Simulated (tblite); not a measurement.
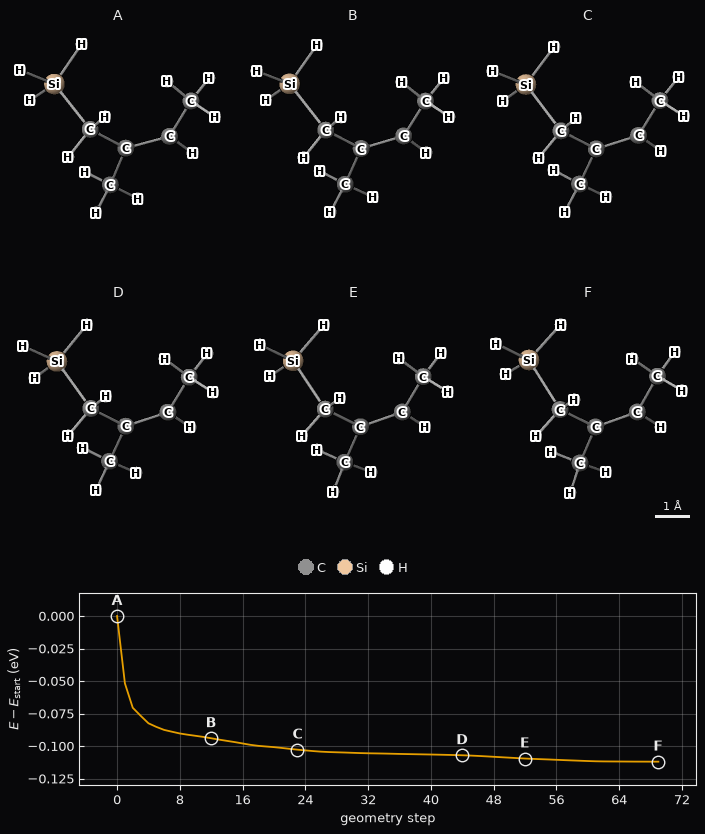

Frames of a relaxation of C5H12Si, marked on the history of the run. Style: ball-and-stick. Shown from a free direction.

Theory: tblite, GFN2-xTB geometry optimisation, gas phase. 

Question: Describe the path.

Answer: After 69 geometry steps the energy has fallen by 0.112 eV. The largest move after the best rigid fit is that of an H atom, 0.29 Å. Largest moves by element: H 0.29 Å, Si 0.14 Å, C 0.12 Å. Some distances before and after: C–Si 1.874 → 1.908 Å, H–Si 1.499 → 1.466 Å, C–C 1.355 → 1.328 Å, C–C 1.526 → 1.501 Å. Among the angles between lasting bonds that change: C–C–Si 115.6° → 111.7°, C–C–C 118.8° → 121.1°, C–C–H 114.2° → 112.2°. Cost: 0.43 s on 1 thread of Arm Neoverse V1, with other jobs on the host. From step 0 to 12: an H atom moves most (0.06 Å), energy −0.094 eV. From step 12 to 23: an H atom moves most (0.09 Å), energy −0.009 eV. From step 23 to 44: an H atom moves most (0.09 Å), energy −0.004 eV. From step 44 to 52: an H atom moves most (0.09 Å), energy −0.003 eV. From step 52 to 69: an H atom moves most (0.08 Å), energy −0.002 eV.
